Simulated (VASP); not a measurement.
**BaCd2As2: structure and properties in VASP**

Wanted: the relaxed cell of BaCd2As2 and its properties. The steps: relaxing cell and atoms (PBEsol), second relaxation, single point with fields (PBEsol), bands along the symmetry lines (PBEsol), density of states (PBEsol), independent-particle dielectric function (PBEsol), band structure (PBEsol + SOC) and ionic relaxation at fixed cell (PBEsol), changed input. The start is a computed cell from the Materials Project.

Program: VASP 6.6.1. Level of theory: PBEsol; plane waves and PAW (Ba_sv, Cd, As), in the first sound run; inputs show where later runs differ. Results are calculated unless marked as measured.

### Step 1. Set-up

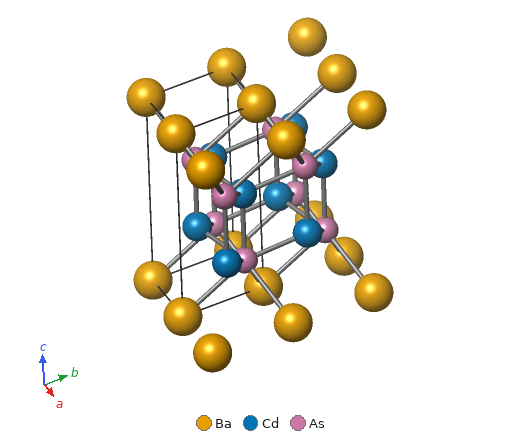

The cell as given, slightly off an axis (barium orange, cadmium blue, arsenic pink). 2×2×1 cells are drawn. Bonds to atoms that aren't drawn are left out. Some periodic images of atoms are drawn too.

### Step 2. Relaxing cell and atoms (PBEsol)

Properties are meant for the cell that this level of theory prefers, so cell and atoms are relaxed first (ISIF = 3) until forces and stress are small; EDIFFG sets the threshold. PBEsol restores the gradient expansion of exchange and is tuned for the cells of solids.

INCAR reads:

```
SYSTEM = BaCd2As2
PREC = Accurate
ENCUT = 400
EDIFF = 1E-06
NELM = 100
ISMEAR = 1
SIGMA = 0.2
LREAL = .FALSE.
ALGO = Normal
GGA = PS
NBANDS = 28
LORBIT = 11
LWAVE = .FALSE.
LCHARG = .FALSE.
KPAR = 4
IBRION = 2
NSW = 60
ISIF = 3
EDIFFG = -0.01
```

POSCAR reads:

```
BaCd2As2
1.0
    4.5604509202      0.0000000000      0.0000000000
   -2.2802254601      3.9494663496      0.0000000000
    0.0000000000      0.0000000000      7.7562877100
Ba Cd As
1 2 2
Direct
    0.0000000000      0.0000000000      0.0000000000
    0.6666666700      0.3333333300      0.3710035600
    0.3333333300      0.6666666700      0.6289964400
    0.6666666700      0.3333333300      0.7351622400
    0.3333333300      0.6666666700      0.2648377600
```

KPOINTS reads:

```
Automatic mesh
0
Gamma
7 7 4
0 0 0
```

Potentials, in the order of the species: Ba_sv, Cd and As (PBE family, release 64).

Command:

```
$ mpirun -np 4 vasp_std
```

The program printed:

```text
[banner, memory and clock lines left out]
running    4 mpi-ranks, on    1 nodes
 distrk:  each k-point on    1 cores,    4 groups
 distr:  one band on    1 cores,    1 groups

 POSCAR found type information on POSCAR BaCdAs
 POSCAR found :  3 types and       5 ions
|                                                                             |
|               ----> ADVICE to this user running VASP <----                  |
|                                                                             |
|     You enforced a specific xc type in the INCAR file but a different       |
|     [... a line on the potential file left out ...]
|     I HOPE YOU KNOW WHAT YOU ARE DOING!                                     |
|                                                                             |

 LDA part: xc-table for (Slater+PW92), standard interpolation
 POSCAR, INCAR and KPOINTS ok, starting setup
 FFT: planning ... GRIDC
 FFT: planning ... GRID_SOFT
 FFT: planning ... GRID
 WAVECAR not read
 entering main loop
       N       E                     dE             d eps       ncg     rms          rms(c)
DAV:   1     0.247714308449E+03    0.24771E+03   -0.17715E+04  1568   0.115E+03
DAV:   2    -0.355724696681E+01   -0.25127E+03   -0.24430E+03  1764   0.292E+02
DAV:   3    -0.189972160138E+02   -0.15440E+02   -0.15346E+02  1948   0.722E+01
DAV:   4    -0.193176274582E+02   -0.32041E+00   -0.31996E+00  2236   0.809E+00
DAV:   5    -0.193229939925E+02   -0.53665E-02   -0.53661E-02  1992   0.830E-01    0.724E+00
DAV:   6    -0.179037791855E+02    0.14192E+01   -0.43401E+00  1792   0.156E+01    0.610E+00
DAV:   7    -0.178588282808E+02    0.44951E-01   -0.82666E-01  1808   0.398E+00    0.337E+00
DAV:   8    -0.178517484669E+02    0.70798E-02   -0.67594E-02  1884   0.234E+00    0.470E-01
DAV:   9    -0.178499436197E+02    0.18048E-02   -0.13488E-02  1840   0.103E+00    0.111E-01
DAV:  10    -0.178500787246E+02   -0.13510E-03   -0.13319E-03  1784   0.197E-01    0.622E-02
DAV:  11    -0.178501231077E+02   -0.44383E-04   -0.18020E-04  2052   0.759E-02    0.258E-02
DAV:  12    -0.178501483968E+02   -0.25289E-04   -0.37323E-05  1708   0.324E-02    0.109E-02
DAV:  13    -0.178501491319E+02   -0.73513E-06   -0.44451E-06  1468   0.123E-02
   1 F= -.17850149E+02 E0= -.17850447E+02  d E =-.178501E+02
 curvature:   0.00 expect dE= 0.000E+00 dE for cont linesearch  0.000E+00
 trial: gam= 0.00000 g(F)=  0.872E-05 g(S)=  0.886E-01 ort = 0.000E+00 (trialstep = 0.100E+01)
 search vector abs. value=  0.886E-01
 bond charge predicted
       N       E                     dE             d eps       ncg     rms          rms(c)
DAV:   1    -0.189040674892E+02   -0.10539E+01   -0.22431E+01  1592   0.422E+01    0.664E+00
DAV:   2    -0.179809112643E+02    0.92316E+00   -0.30252E+00  1796   0.184E+01    0.206E+00
DAV:   3    -0.178957301535E+02    0.85181E-01   -0.25457E-01  1932   0.332E+00    0.163E+00
DAV:   4    -0.178822710918E+02    0.13459E-01   -0.63465E-02  2124   0.150E+00    0.229E-01
DAV:   5    -0.178815063078E+02    0.76478E-03   -0.10088E-02  1760   0.920E-01    0.259E-01
DAV:   6    -0.178817320101E+02   -0.22570E-03   -0.11225E-03  1940   0.201E-01    0.778E-02
DAV:   7    -0.178817091436E+02    0.22866E-04   -0.26985E-04  1796   0.149E-01    0.196E-02
DAV:   8    -0.178817158048E+02   -0.66612E-05   -0.23493E-05  1908   0.332E-02    0.519E-03
DAV:   9    -0.178817157454E+02    0.59348E-07   -0.87387E-07  1052   0.651E-03
   2 F= -.17881716E+02 E0= -.17881920E+02  d E =-.315666E-01
[...]
3 F= -.17885041E+02 E0= -.17885244E+02  d E =-.348921E-01
[...]
4 F= -.17886196E+02 E0= -.17886403E+02  d E =-.115512E-02
[...]
5 F= -.17886944E+02 E0= -.17887152E+02  d E =-.190323E-02
[...]
6 F= -.17887147E+02 E0= -.17887355E+02  d E =-.210566E-02
 curvature:  -1.49 expect dE=-0.408E-03 dE for cont linesearch -0.196E-07
 trial: gam= 0.18710 g(F)=  0.301E-05 g(S)=  0.270E-03 ort =-0.441E-05 (trialstep = 0.135E+01)
 search vector abs. value=  0.323E-03
 bond charge predicted
       N       E                     dE             d eps       ncg     rms          rms(c)
DAV:   1    -0.178884133946E+02   -0.12658E-02   -0.64684E-02  1600   0.159E+00    0.170E-01
DAV:   2    -0.178877229843E+02    0.69041E-03   -0.78166E-04  1828   0.256E-01    0.968E-02
DAV:   3    -0.178873725915E+02    0.35039E-03   -0.55812E-04  1764   0.182E-01    0.250E-02
DAV:   4    -0.178873769755E+02   -0.43840E-05   -0.60765E-05  1832   0.691E-02    0.167E-02
DAV:   5    -0.178873766049E+02    0.37060E-06   -0.11567E-06  1220   0.817E-03
   7 F= -.17887377E+02 E0= -.17887582E+02  d E =-.229727E-03
 trial-energy change:   -0.000230  1 .order   -0.000237   -0.000368   -0.000107
 step:   2.1011(harm=  1.9013)  dis= 0.00227  next Energy=   -17.887405 (dE=-0.258E-03)
 reached required accuracy - stopping structural energy minimisation
```

Elapsed: 52 s, on 4 MPI ranks of Intel Xeon 6975P-C (Granite Rapids), shared host; peak memory 1 GiB.

Lines that name or quote the potential files are left out of all logs, and their timing lines are given in words.

OUTCAR, selected parts (step 2):

```text
ion  position               nearest neighbor table
   1  0.000  0.000  0.000-   4 3.34   5 3.34   5 3.34   4 3.34   4 3.34   5 3.34   2 3.90   3 3.90
                             3 3.90   2 3.90   3 3.90   2 3.90
   2  0.667  0.333  0.371-   5 2.76   5 2.76   5 2.76   4 2.82   3 3.31   3 3.31   3 3.31   1 3.90
                             1 3.90   1 3.90
   3  0.333  0.667  0.629-   4 2.76   4 2.76   4 2.76   5 2.82   2 3.31   2 3.31   2 3.31   1 3.90
                             1 3.90   1 3.90
   4  0.667  0.333  0.735-   3 2.76   3 2.76   3 2.76   2 2.82   1 3.34   1 3.34   1 3.34
   5  0.333  0.667  0.265-   2 2.76   2 2.76   2 2.76   3 2.82   1 3.34   1 3.34   1 3.34

  LATTYP: Found a hexagonal cell.
 ALAT       =     4.5604509202
 C/A-ratio  =     1.7007721047

 Subroutine GETGRP returns: Found 12 space group operations
 (whereof 12 operations were pure point group operations)

The static configuration has the point symmetry D_3d.

 Found     28 irreducible k-points:

   k-points           NKPTS =     28   k-points in BZ     NKDIM =     28   number of bands    NBANDS=     28

   dimension x,y,z NGX =    30 NGY =   30 NGZ =   54
   dimension x,y,z NGXF=    60 NGYF=   60 NGZF=  108

   ENCUT  =  400.0 eV  29.40 Ry    5.42 a.u.   7.44  7.44 12.65*2*pi/ulx,y,z

   NELECT =      44.0000    total number of electrons

 k-points in reciprocal lattice and weights: Automatic mesh
   0.00000000  0.00000000  0.00000000       0.005
   0.14285714  0.00000000  0.00000000       0.031
   0.28571429  0.00000000  0.00000000       0.031
   0.42857143 -0.00000000  0.00000000       0.031
   0.14285714  0.14285714  0.00000000       0.031
   0.28571429  0.14285714  0.00000000       0.061
   0.42857143  0.14285714  0.00000000       0.031
   0.28571429  0.28571429  0.00000000       0.031
   0.00000000  0.00000000  0.25000000       0.010
[...]
0.42857143  0.14285714  0.50000000       0.031
   0.28571429  0.28571429  0.50000000       0.031

 average (electrostatic) potential at core
       1 -36.7497       2 -38.8074       3 -38.8074       4 -50.9313       5 -50.9313

 E-fermi :   2.9387

 k-point     1 :       0.0000    0.0000    0.0000
  band No.  band energies     occupation
    ...
     18       1.5601      2.00000
     19       1.5601      2.00000
     20       2.6843      2.07028
     21       2.8302      1.78477
     22       2.8302      1.78477
     23       3.0427      0.23818
     24       3.2984     -0.02897
     25       4.7001     -0.00000
     26       5.4424     -0.00000
     27       5.4424     -0.00000
    ...

 k-point     2 :       0.1429    0.0000    0.0000
  band No.  band energies     occupation
    ...
     18       0.6066      2.00000
     19       1.3737      2.00000
     20       1.4540      2.00000
     21       2.4129      2.00128
     22       2.4449      2.00266
     23       3.9080     -0.00000
     24       4.1332     -0.00000
     25       5.0831     -0.00000
     26       5.8170     -0.00000
     27       6.0327     -0.00000
    ...

 k-point     3 :       0.2857    0.0000    0.0000
  band No.  band energies     occupation
    ...
     18      -0.7310      2.00000
     19       0.4218      2.00000
     20       1.1969      2.00000
     21       1.6574      2.00000
     22       1.8451      2.00000
     23       4.0191     -0.00000
     24       4.7783     -0.00000
     25       5.9564     -0.00000
     26       6.4357     -0.00000
     27       6.5002     -0.00000
    ...

  Total        0.0169733      0.0169733     -0.0444002     -0.0000000      0.0000000     -0.0000000
  in kB        0.2029008      0.2029008     -0.5307644     -0.0000000      0.0000000     -0.0000000
  external PRESSURE =      -0.0416543 kB  Pullay stress =       0.0000000 kB

  energy-cutoff  :      400.00
  volume of cell :      134.03
      direct lattice vectors                 reciprocal lattice vectors
     4.503412712  0.000000000 -0.000000000     0.222053821  0.128202833  0.000000000
    -2.251706356  3.900069813  0.000000000    -0.000000000  0.256405667  0.000000000
     0.000000000 -0.000000000  7.630968510     0.000000000  0.000000000  0.131044965

 POSITION                                       TOTAL-FORCE (eV/Angst)
 -----------------------------------------------------------------------------------
     -2.25171      3.90007      0.00000        -0.000000     -0.000000      0.000000
      2.25171      1.30002      2.82564         0.000000     -0.000000     -0.000066
     -0.00000      2.60005      4.80533        -0.000000      0.000000      0.000066
      2.25171      1.30002      5.62809        -0.000000      0.000000     -0.001014
     -0.00000      2.60005      2.00288        -0.000000     -0.000000      0.001014
 -----------------------------------------------------------------------------------
    total drift:                                0.000000      0.000000      0.000000

  FREE ENERGIE OF THE ION-ELECTRON SYSTEM (eV)
  ---------------------------------------------------
  free  energy   TOTEN  =       -17.8873766049 eV

  energy  without entropy=      -17.8879930137  energy(sigma->0) =      -17.88758207

 reached required accuracy - stopping structural energy minimisation

 total charge
# of ion       s       p       d       tot
------------------------------------------
    1        2.011   5.584   0.351   7.946
    2        0.473   0.329   9.513  10.315
    3        0.473   0.329   9.513  10.315
    4        1.224   1.546   0.016   2.786
    5        1.224   1.546   0.016   2.786
--------------------------------------------------
tot          5.404   9.334  19.410  34.147

[... 3 further parts left out ...]
```

CONTCAR:

```
BaCd2As2
   1.00000000000000
     4.5034127122202685    0.0000000000000000   -0.0000000000000000
    -2.2517063561101343    3.9000698125034128    0.0000000000000000
     0.0000000000000000   -0.0000000000000000    7.6309685095697715
  Ba              Cd              As
     1     2     2
Direct
     0.0000000000000000    1.0000000000000000    0.0000000000000000
     0.6666666699999979    0.3333333300000021    0.3702859332474210
     0.3333333300000021    0.6666666699999979    0.6297140667525791
     0.6666666699999979    0.3333333300000021    0.7375331472603970
     0.3333333300000021    0.6666666699999979    0.2624668527396029
```

The gap is read on the k-mesh alone, so it is an upper bound where the band edges lie off the mesh. The gap is under twice the smearing width, so the edge states are partly filled and the run can't tell a small gap from a semimetal. Harder data sets than Ba_sv exist (the GW ones), and pressures, volumes and forces can shift noticeably with them. The PAW data sets were made with PBE, which is usual practice but a small mismatch for other functionals. Methfessel-Paxton smearing is not meant for a cell with a gap. The run keeps the 12 symmetry operations of its start, so it cannot find a distortion of lower symmetry.

Relaxation path:

| step | energy less that of the first step (eV) | largest force (eV/Å) | pressure (GPa) | volume (Å³) |
| --- | --- | --- | --- | --- |
| 1 | 0.0000 | 0.0093 | -2.01 | 139.70 |
| 2 | -0.0316 | 0.1547 | 0.69 | 132.75 |
| 3 | -0.0349 | 0.1175 | 0.00 | 134.33 |
| 4 | -0.0360 | 0.0793 | 0.01 | 134.22 |
| 5 | -0.0368 | 0.0345 | 0.02 | 133.92 |
| 6 | -0.0370 | 0.0056 | 0.01 | 134.01 |
| 7 | -0.0372 | 0.0010 | 0.00 | 134.03 |

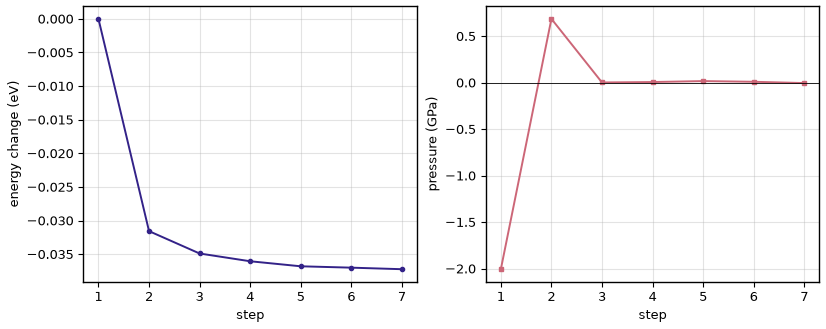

Energy and pressure along the relaxation.

| conventional cell, symmetrised | before | after | change |
| --- | --- | --- | --- |
| a (Å) | 4.560 | 4.503 | -1.3 % |
| b (Å) | 4.560 | 4.503 | -1.3 % |
| c (Å) | 7.756 | 7.631 | -1.6 % |
| volume (Å³/atom) | 27.94 | 26.81 | -4.1 % |

The atoms that moved most (Å, as changes of fractional coordinates times the final cell):

| atom | dx | dy | dz | length |
| --- | --- | --- | --- | --- |
| As4 | 0.000 | 0.000 | 0.018 | 0.018 |
| As5 | 0.000 | 0.000 | -0.018 | 0.018 |
| Cd3 | 0.000 | 0.000 | 0.005 | 0.005 |
| Cd2 | 0.000 | 0.000 | -0.005 | 0.005 |

Final coordinates:

```xyz
5
Lattice="4.5034 0.0000 0.0000 -2.2517 3.9001 0.0000 0.0000 0.0000 7.6310" Properties=species:S:1:pos:R:3 pbc="T T T"
Ba    0.0000    0.0000    0.0000
Cd    2.2517    1.3000    2.8256
Cd    0.0000    2.6000    4.8053
As    2.2517    1.3000    5.6281
As    0.0000    2.6000    2.0029
```

Numbers from this step:

```yaml
electrons: 44
bands: 28
irreducible_k_points: 28
symmetry_operations: 12
free_energy_toten: -17.89 eV
energy_at_zero_smearing: -17.89 eV
fermi_energy: 2.939 eV
pressure: -0.004165 GPa
metallic: no
valence_top_at_k: 0, 0, 0
conduction_bottom_at_k: 0, 0, 0
least_direct_gap_at_k: 0, 0, 0
scf_cycles_over_all_ionic_steps: 51
gap_on_the_k_mesh: 0.2125 eV
least_direct_gap_on_the_k_mesh: 0.2125 eV
```

It ends with a largest force of 0.001 eV/Å and a pressure of 0.00 GPa.

(Continued in part 2 of 4.)

[Lines on the potential files, build, host, timing and source positions are cut from VASP's logs without a mark.]

[Logs are printed without paths, hosts, clocks, repeated set-up lines and the standing remarks that a program may print on its own settings, such as how far it seeks lower states.]

[Hosts, paths, dates, database ids (printed as entryN), source tags and the programs' standing remarks are cut or masked in the printed files.]

[A measured line is paired with the nearest computed mode of its activity, which favours agreement.]

[In band tables of VASP the shares of atoms and orbitals are scaled to a sum of 1 inside the atoms' spheres.]
